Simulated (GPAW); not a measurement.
# Core-hole calculation of the Ag L₃ edge in InAg (Pm-3m)

What does one-electron theory with a core hole give for the Ag L₃ edge of InAg (Pm-3m)?

Method: X-ray absorption from dipole matrix elements to empty bands, plane-wave PAW LDA, in GPAW 26.7.0.

## Step 1: Set-up

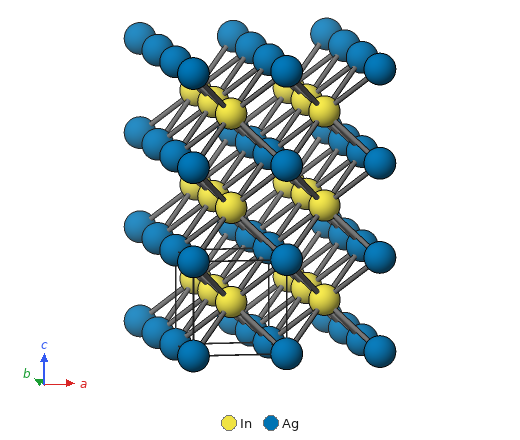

The starting structure, seen slightly off an axis (indium yellow, silver blue). 2×3×3 cells are drawn. Some periodic images of atoms are drawn too.

As a file:

```cif
data_structure
_symmetry_space_group_name_H-M 'P 1'
_symmetry_Int_Tables_number 1
_cell_length_a 3.4648
_cell_length_b 3.4648
_cell_length_c 3.4648
_cell_angle_alpha 90.000
_cell_angle_beta 90.000
_cell_angle_gamma 90.000
_cell_volume 41.59
loop_
_atom_site_label
_atom_site_type_symbol
_atom_site_fract_x
_atom_site_fract_y
_atom_site_fract_z
_atom_site_occupancy
In1 In 0.50000 0.50000 0.50000 1
Ag2 Ag 0.00000 0.00000 0.00000 1
```

## Step 2: Ground state of the crystal

A plain self-consistent run shows whether there is a gap, which decides the set-up of the core-hole run.

The input, scf.py:

```python
import numpy as np
from ase import Atoms
from ase.parallel import parprint, paropen
from gpaw import GPAW, PW, FermiDirac, Mixer, MixerDif, setup_paths
from gpaw.test import gen
setup_paths.insert(0, '.')
gen('Ag', name='nch2p', xcname='LDA', corehole=(2, 1, 0), write_xml=True)
from gpaw.mpi import world
world.barrier()

atoms = Atoms('InAg',
    cell=[[3.46478866, 0, 0],
     [0, 3.46478866, 0],
     [0, 0, 3.46478866]],
    scaled_positions=[[0.5, 0.5, 0.5],
     [0, 0, 0]],
    pbc=True)
atoms.calc = calc = GPAW(legacy_gpaw=True, mode=PW(430), xc='LDA', setups={1: 'nch2p'},
    kpts={'size': (7, 7, 7), 'gamma': True}, occupations=FermiDirac(0.05),
    charge=0, mixer=Mixer(0.1, 5, 50), maxiter=150,
    convergence={'density': 0.0001}, txt='scf.txt')
energy = atoms.get_potential_energy() + calc.get_reference_energy()
ef = calc.get_fermi_level()
out = dict(energy=energy, fermi=ef, forces=atoms.get_forces().tolist())
parprint(f'all-electron energy {energy:.4f} eV, Fermi level {ef:.4f} eV')
ev = np.array([[calc.get_eigenvalues(k, s) for k in range(len(calc.get_ibz_k_points()))] for s in range(calc.get_number_of_spins())])
out['homo'], out['lumo'], out['counts'] = ev[ev < ef].max(), ev[ev > ef].min(), sorted(set((ev < ef).sum((0, 2)).tolist()))
out['filled'] = (ev[:, 0] < ef).sum(1).tolist()
import json
with paropen('out.json', 'w') as f:
    json.dump(out, f)
```

The run is started by

```console
OMP_NUM_THREADS=1 mpirun -n 4 gpaw python scf.py
```

Numbers of over 12 decimals in the logs are rounded to 6 here.

Log:

```text
Input parameters:
  convergence: {density: 0.0001}
  kpts: {gamma: True,
         size: (7, 7, 7)}
  maxiter: 150
  mixer: {backend: pulay,
          beta: 0.1,
          method: separate,
          nmaxold: 5,
          weight: 50}
  mode: {ecut: 430.0,
         name: pw}
  occupations: {fixmagmom: False,
                name: fermi-dirac,
                width: 0.05}
  setups: {1: nch2p}

Initialize ...

[... PAW data sets ...]

Reference energy: -304298.822675  # eV

Spin-paired calculation

[... convergence settings ...]
Symmetries present (total): 48
  [... symmetry matrices ...]

343 k-points: 7 x 7 x 7 Monkhorst-Pack grid
20 k-points in the irreducible part of the Brillouin zone
       k-points in crystal coordinates                weights
   0:     0.00000000    0.00000000    0.00000000          1/343
   1:     0.14285714    0.00000000    0.00000000          6/343
   2:     0.14285714    0.14285714    0.00000000         12/343
   3:     0.14285714    0.14285714    0.14285714          8/343
   4:     0.28571429    0.00000000    0.00000000          6/343
   5:     0.28571429    0.14285714    0.00000000         24/343
   6:     0.28571429    0.14285714    0.14285714         24/343
   7:     0.28571429    0.28571429    0.00000000         12/343
   8:     0.28571429    0.28571429    0.14285714         24/343
   9:     0.28571429    0.28571429    0.28571429          8/343
          ...
  19:     0.42857143    0.42857143    0.42857143          8/343

Wave functions: Plane wave expansion
  Cutoff energy: 430.000 eV
  Number of coefficients (min, max): 826, 861
  Pulay-stress correction: 0.000000 eV/Ang^3 (de/decut=0.000000)
  Using FFTW library
  Wavefunction extrapolation:
    Improved wavefunction reuse through dual PAW basis

Occupation numbers: Fermi-Dirac:
  width: 0.0500  # eV

Eigensolver
   Davidson(niter=2)

Densities:
  Coarse grid: 18*18*18 grid
  Fine grid: 36*36*36 grid
  Total Charge: 0.000000

Density mixing:
  Method: separate
  Backend: pulay
  Linear mixing parameter: 0.1
  old densities: 5
  Width of damping distribution: 1.1
  Damping of long wavelength oscillations: 50

[... Hamiltonian set-up ...]
Number of atoms: 2
Number of atomic orbitals: 21
Number of bands in calculation: 21
Number of valence electrons: 30
Bands to converge: occupied

... initialized

Initializing position-dependent things.

Density initialized from atomic densities
Creating initial wave functions:
  21 bands from LCAO basis set

Positions:
   0 In     1.732394    1.732394    1.732394    ( 0.0000,  0.0000,  0.0000)
   1 Ag     0.000000    0.000000    0.000000    ( 0.0000,  0.0000,  0.0000)

Unit cell:
           periodic     x           y           z      points  spacing
  1. axis:    yes    3.464789    0.000000    0.000000    18     0.1925
  2. axis:    yes    0.000000    3.464789    0.000000    18     0.1925
  3. axis:    yes    0.000000    0.000000    3.464789    18     0.1925

  Lengths:   3.464789   3.464789   3.464789
  Angles:   90.000000  90.000000  90.000000

Effective grid spacing dv^(1/3) = 0.1925

iter:   1    -7.623210
iter:   2    -7.387371   -2.22  -1.49
iter:   3    -7.187601   -2.21  -1.58
iter:   4    -7.178783   -2.88  -1.86
iter:   5    -7.165610   -3.32  -2.18
iter:   6    -7.160484   -3.52  -3.03
iter:   7    -7.160057c  -4.96  -3.27
iter:   8    -7.160056c  -5.74  -3.71
iter:   9    -7.160052c  -6.44  -3.80
iter:  10    -7.160051c  -7.63c -4.50c

Converged after 10 iterations.

Dipole moment: (-0.000000, -0.000000, -0.000000) |e|*Ang

Energy contributions relative to reference atoms: (reference = -304298.822675)

Kinetic:         +5.030603
Potential:       -5.384543
External:        +0.000000
XC:              -7.207556
Entropy (-ST):   -0.008696
Local:           +0.405793
SIC:             +0.000000
--------------------------
Free energy:     -7.164399
Extrapolated:    -7.160051

Showing only first 2 kpts
 Kpt  Band  Eigenvalues  Occupancy
  0    13      3.23145    2.00000
  0    14     10.87855    0.00000
  0    15     10.87855    0.00000
  0    16     10.87855    0.00000

  1    13      3.22536    2.00000
  1    14      8.89174    0.00000
  1    15     11.33075    0.00000
  1    16     11.33075    0.00000

Fermi level: 7.64969

No gap
No difference between direct/indirect transitions

Forces in eV/Ang:
  0 In    0.00000    0.00000    0.00000
  1 Ag    0.00000   -0.00000    0.00000
Scalar-relativistic atomic LDA calculation for Ag (Silver, Z=47)
Core hole in 2p state (2p occupation: 6.0)
750 radial gridpoints.
|------------------------------------------------|
|------------------------------------------------|
[... the atom generator's iteration count ...]

Energy contributions:
-------------------------
Kinetic:    +5510.000836
XC:          -144.101411
Potential: -10674.873107
-------------------------
Total:      -5308.973682

state      eigenvalue         ekin         rmax
-----------------------------------------------
1s^2.0 :  -928.776947  1179.357643        0.020
2s^2.0 :  -136.824728   242.894140        0.114
2p^6.0 :  -122.903624   232.029195        0.091
3s^2.0 :   -25.066491    67.390895        0.333
3p^6.0 :   -20.478896    62.614659        0.326
3d^10.0:   -13.189680    56.492786        0.273
4s^2.0 :    -3.490816    17.123243        0.822
4p^6.0 :    -2.156374    14.169811        0.875
4d^10.0:    -0.281652     7.720670        1.037
5s^1.0 :    -0.173029     1.452445        2.486
5p^0.0 :    -0.031010     0.511555        3.670
-----------------------------------------------
(units: Bohr and Hartree)

Generating PAW setup
Kinetic energy of the core from tauc = 5480.834994470543
Cutoffs:
rc(s)=2.430
rc(p)=2.510
rc(d)=2.230
rc(vbar)=2.460
rc(comp)=2.370
rc(nct)=2.510

Kinetic energy of the core states: 5346.322821
Charge: 0.0
Core electrons: 30.0
Valence electrons: 17.0
Pseudo-core charge: 0.069447
Shape function alpha=1.780
Pseudo-electron charge 6.189384
state    eigenvalue         norm
--------------------------------
5s(1) :    -0.173029     1.052842
*s    :     0.826971
4p(6) :    -2.156374     0.098157
5p(0) :    -0.031010     1.000632
4d(10):    -0.281652     0.447815
*d    :     0.718348
--------------------------------

Diagonalizing with gridspacing h=0.050

state   all-electron     PAW
-------------------------------
5s:      -0.173029    -0.173164
4p:      -2.156374    -2.156890
4d:      -0.281652    -0.282465
*f:                    0.070818
-------------------------------
all-electron energy -304305.9827 eV, Fermi level 7.6497 eV
```

Wall time 9.5 s (4 MPI ranks of Arm Neoverse N1, shared host); peak memory 0.17 GiB.

The mesh shows no gap, so the system is treated as a metal and the core electron is put at the Fermi level (neutral cell).

## Step 3: Spectrum without a core hole, Ag atom 2

This cheap baseline ignores the attraction of the hole: it shows the absorber's empty states as they are in the ground state. The data set with a hole of occupation 0 only carries the core orbital.

The absorber has 8 In at 3.00 Å and 6 Ag at 3.46 Å (cube and octahedron, as in bcc, site symmetry m-3m).

The input, xas.py:

```python
import numpy as np
from ase import Atoms
from ase.parallel import parprint, paropen
from gpaw import GPAW, PW, FermiDirac, Mixer, MixerDif, setup_paths
from gpaw.test import gen
setup_paths.insert(0, '.')
gen('Ag', name='nch2p', xcname='LDA', corehole=(2, 1, 0), write_xml=True)
from gpaw.mpi import world
world.barrier()

atoms = Atoms('InAg',
    cell=[[3.46478866, 0, 0],
     [0, 3.46478866, 0],
     [0, 0, 3.46478866]],
    scaled_positions=[[0.5, 0.5, 0.5],
     [0, 0, 0]],
    pbc=True)
atoms.calc = calc = GPAW(legacy_gpaw=True, mode=PW(430), xc='LDA', setups={1: 'nch2p'},
    kpts={'size': (10, 10, 10), 'gamma': True}, occupations=FermiDirac(0.1),
    charge=0, mixer=Mixer(0.1, 5, 50), maxiter=150,
    convergence={'density': 0.0001}, txt='scf.txt')
energy = atoms.get_potential_energy() + calc.get_reference_energy()
ef = calc.get_fermi_level()
out = dict(energy=energy, fermi=ef, forces=atoms.get_forces().tolist())
parprint(f'all-electron energy {energy:.4f} eV, Fermi level {ef:.4f} eV')
ev = np.array([[calc.get_eigenvalues(k, s) for k in range(len(calc.get_ibz_k_points()))] for s in range(calc.get_number_of_spins())])
out['homo'], out['lumo'], out['counts'] = ev[ev < ef].max(), ev[ev > ef].min(), sorted(set((ev < ef).sum((0, 2)).tolist()))
out['filled'] = (ev[:, 0] < ef).sum(1).tolist()

from ase.units import Ha
from gpaw.xas import dipole_matrix_elements
nb = int(calc.get_number_of_electrons() / 2) + 28
top = nb
nscf = calc.fixed_density(kpts={'size': (7, 7, 7), 'gamma': True},
    convergence={'eigenstates': 1.0}, txt='nscf.txt')
nscf.diagonalize_full_hamiltonian(nbands=nb)
cell = atoms.cell.array
ops = [cell.T @ U.T @ np.linalg.inv(cell.T) for U in nscf.wfs.kd.symmetry.op_scc]
E = np.arange(-25, 34, 0.1)
fwhm = np.interp(E, [4, 25], [2.4, 3.5])
Y, X, zero, highest = 0, 0, 1e9, 1e9
for spin in range(nscf.get_number_of_spins()):
    wfs = nscf.wfs
    A = dipole_matrix_elements(wfs.setups[1])
    eps = np.zeros((wfs.kd.nibzkpts, nb))
    d = np.zeros((3, A.shape[1], wfs.kd.nibzkpts, nb), complex)
    for kpt in wfs.kpt_u:
        if kpt.s == spin and 1 in kpt.P_ani:
            eps[kpt.k] = kpt.eps_n * Ha
            d[:, :, kpt.k] = (kpt.weight * wfs.nspins / 2) ** 0.5 * np.inner(A, kpt.P_ani[1])
    world.sum(eps)
    world.sum(d)
    T = np.einsum('amkn,bmkn->abkn', d, d.conj()).real
    T = sum(np.einsum('ai,ijkn,bj->abkn', R, T, R) for R in ops) / len(ops)
    empty = eps > ef
    zero, highest = min(zero, eps[empty].min()), min(highest, eps[:, top - 1].min())
    lines = [(eps, T, empty)] if spin == 0 else lines + [(eps, T, empty)]
for eps, T, empty in lines:
    f = np.einsum('aakn->akn', T).reshape(3, -1)
    x = eps.ravel() - zero
    w = np.interp(x, E, fwhm) / 2.35482
    g = np.exp(-0.5 * ((E[:, None] - x) / w) ** 2) / (w * (2 * np.pi) ** 0.5)
    Y = Y + (f * empty.ravel()) @ g.T
    X = X + (f * ~empty.ravel()) @ g.T
out.update(E=E.round(2).tolist(), xas=Y.tolist(), xes=X.tolist(), zero=zero, valid=highest - zero, nk=len(eps), nb=nb)
for i in range(0, len(E), 10):
    parprint(f'{E[i]:7.2f}', *(f'{v:10.3e}' for v in Y[:, i]))
import json
with paropen('out.json', 'w') as f:
    json.dump(out, f)
```

The run is started by

```console
OMP_NUM_THREADS=1 mpirun -n 4 gpaw python xas.py
```

Log:

```text
Input parameters:
  convergence: {density: 0.0001}
  kpts: {gamma: True,
         size: (10, 10, 10)}
  maxiter: 150
  mixer: {backend: pulay,
          beta: 0.1,
          method: separate,
          nmaxold: 5,
          weight: 50}
  mode: {ecut: 430.0,
         name: pw}
  occupations: {fixmagmom: False,
                name: fermi-dirac,
                width: 0.1}
  setups: {1: nch2p}

Initialize ...

[...]
*d    :     0.718348
--------------------------------

Diagonalizing with gridspacing h=0.050

state   all-electron     PAW
-------------------------------
5s:      -0.173029    -0.173164
4p:      -2.156374    -2.156890
4d:      -0.281652    -0.282465
*f:                    0.070818
-------------------------------
all-electron energy -304305.9802 eV, Fermi level 7.8017 eV
[...]
32.00  4.654e-06  4.654e-06  4.654e-06
  33.00  4.090e-06  4.090e-06  4.090e-06
[key lines of the parts left out:]
Converged after 10 iterations.
Dipole moment: (-0.000000, -0.000000, -0.000000) |e|*Ang
Free energy:     -7.171666
Fermi level: 7.80170
```

Elapsed: 28 s, on 4 MPI ranks; peak memory 0.26 GiB; 1.8 min of CPU time.

The Ag L₃ spectrum, Ag atom 2, no core hole (energy from the lowest empty level; intensity scaled to a mean of 1 over the first 20 eV):

| E (eV) | intensity |
| --- | --- |
| -2.0 | 0.02 |
| -0.5 | 0.30 |
| 1.0 | 0.89 |
| 2.5 | 1.05 |
| 4.0 | 1.05 |
| 5.5 | 0.87 |
| 7.0 | 0.83 |
| 8.5 | 0.82 |
| 10.0 | 0.83 |
| 11.5 | 0.74 |
| 13.0 | 0.77 |
| 14.5 | 1.24 |
| 16.0 | 1.44 |
| 17.5 | 1.33 |
| 19.0 | 1.20 |
| 20.5 | 1.16 |
| 22.0 | 1.14 |
| 23.5 | 1.06 |
| 25.0 | 0.97 |
| 26.5 | 0.94 |
| 28.0 | 1.00 |
| 29.5 | 1.15 |
| 31.0 | 1.26 |

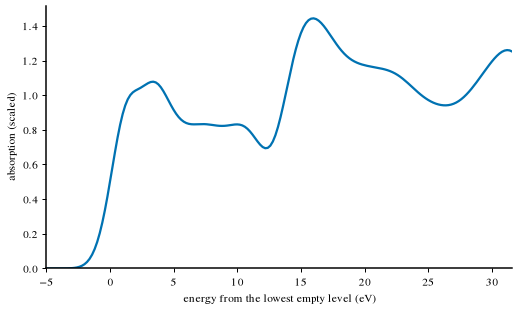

The Ag L₃ edge, Ag atom 2, no core hole: main maxima at 3.4 and 16.0 eV.

Main maxima below 30 eV (height): 3.4 eV (1.08) and 16.0 eV (1.44). At an L edge the dipole rule selects empty d and s states; the absorber's d shell is nominally full, so the onset shows only d character mixed into the empty bands.

The same matrix elements for filled bands give the Ag L₃ emission of Ag atom 2 (ground-state approximation; energy from the lowest empty level, largest value 1):

| E (eV) | emission |
| --- | --- |
| -24.0 | 0.00 |
| -22.5 | 0.00 |
| -21.0 | 0.00 |
| -19.5 | 0.00 |
| -18.0 | 0.00 |
| -16.5 | 0.00 |
| -15.0 | 0.00 |
| -13.5 | 0.00 |
| -12.0 | 0.00 |
| -10.5 | 0.00 |
| -9.0 | 0.01 |
| -7.5 | 0.11 |
| -6.0 | 0.69 |
| -4.5 | 0.89 |
| -3.0 | 0.24 |
| -1.5 | 0.06 |
| 0.0 | 0.03 |
| 1.5 | 0.00 |
| 3.0 | 0.00 |

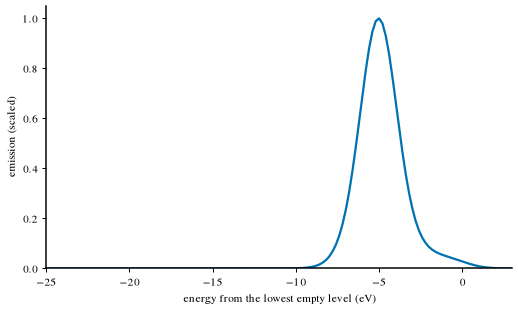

X-ray emission from the filled bands.

Emission maxima: -5.0 eV (1.00).

## Step 4: Supercell without a hole, the energy reference

The photon energy needs a difference of total energies, so the cell and mesh of the coming hole run are first run without a hole.

Edit scf.py of step 2 so:

```diff
@@ -10,11 +10,25 @@
 
-atoms = Atoms('InAg',
-    cell=[[3.46478866, 0, 0],
-     [0, 3.46478866, 0],
-     [0, 0, 3.46478866]],
-    scaled_positions=[[0.5, 0.5, 0.5],
-     [0, 0, 0]],
+atoms = Atoms('In8Ag8',
+    cell=[[6.92957732, 0, 0],
+     [0, 6.92957732, 0],
+     [0, 0, 6.92957732]],
+    scaled_positions=[[0.25, 0.25, 0.25],
+     [0.25, 0.25, 0.75],
+     [0.25, 0.75, 0.25],
+     [0.75, 0.25, 0.25],
+     [0.25, 0.75, 0.75],
+     [0.75, 0.25, 0.75],
+     [0.75, 0.75, 0.25],
+     [0.75, 0.75, 0.75],
+     [0, 0, 0],
+     [0, 0, 0.5],
+     [0, 0.5, 0],
+     [0.5, 0, 0],
+     [0, 0.5, 0.5],
+     [0.5, 0, 0.5],
+     [0.5, 0.5, 0],
+     [0.5, 0.5, 0.5]],
     pbc=True)
-atoms.calc = calc = GPAW(legacy_gpaw=True, mode=PW(430), xc='LDA', setups={1: 'nch2p'},
-    kpts={'size': (7, 7, 7), 'gamma': True}, occupations=FermiDirac(0.05),
+atoms.calc = calc = GPAW(legacy_gpaw=True, mode=PW(430), xc='LDA', setups={8: 'nch2p'},
+    kpts={'size': (4, 4, 4), 'gamma': True}, occupations=FermiDirac(0.1),
     charge=0, mixer=Mixer(0.1, 5, 50), maxiter=150,
```

The run is started by

```console
OMP_NUM_THREADS=1 mpirun -n 4 gpaw python scf.py
```

Log:

```text
Input parameters:
  convergence: {density: 0.0001}
  kpts: {gamma: True,
         size: (4, 4, 4)}
  maxiter: 150
  mixer: {backend: pulay,
          beta: 0.1,
          method: separate,
          nmaxold: 5,
          weight: 50}
  mode: {ecut: 430.0,
         name: pw}
  occupations: {fixmagmom: False,
                name: fermi-dirac,
                width: 0.1}
  setups: {8: nch2p}

Initialize ...

[...]
*s    :     0.826971
4p(6) :    -2.156374     0.098157
5p(0) :    -0.031010     1.000632
4d(10):    -0.281652     0.447815
*d    :     0.718348
--------------------------------

Diagonalizing with gridspacing h=0.050

state   all-electron     PAW
-------------------------------
5s:      -0.173029    -0.173164
4p:      -2.156374    -2.156890
4d:      -0.281652    -0.282465
*f:                    0.070818
-------------------------------
all-electron energy -2434447.7689 eV, Fermi level 7.7656 eV
[key lines of the parts left out:]
Converged after 13 iterations.
Dipole moment: (-0.000000, -0.000000, -0.000000) |e|*Ang
Free energy:    -57.286661
Fermi level: 7.76565
```

The job ended after 2.7 min (4 MPI ranks; peak memory 0.32 GiB; 11 min of CPU time).

Reference energy: -2434447.769 eV with the cores included.

[end of part 1 of 3]

[Banner, clock and machine lines of the logs are left out without a mark of their own.]

[Logs are printed without paths, hosts, clocks, repeated set-up lines and the standing remarks that a program may print on its own settings, such as how far it seeks lower states.]

[Hosts, paths, dates, database ids (printed as entryN), source tags and the programs' standing remarks are cut or masked in the printed files.]

[Lists of maxima count a maximum above −3 eV only where it reaches 4 % of the highest in the window and stands out from its surroundings by 2 % of it (1.5 % where it reaches 55 %); shoulders and weaker maxima are passed over, and of the rest the first, up to two pre-edge ones and the few strongest are named.]
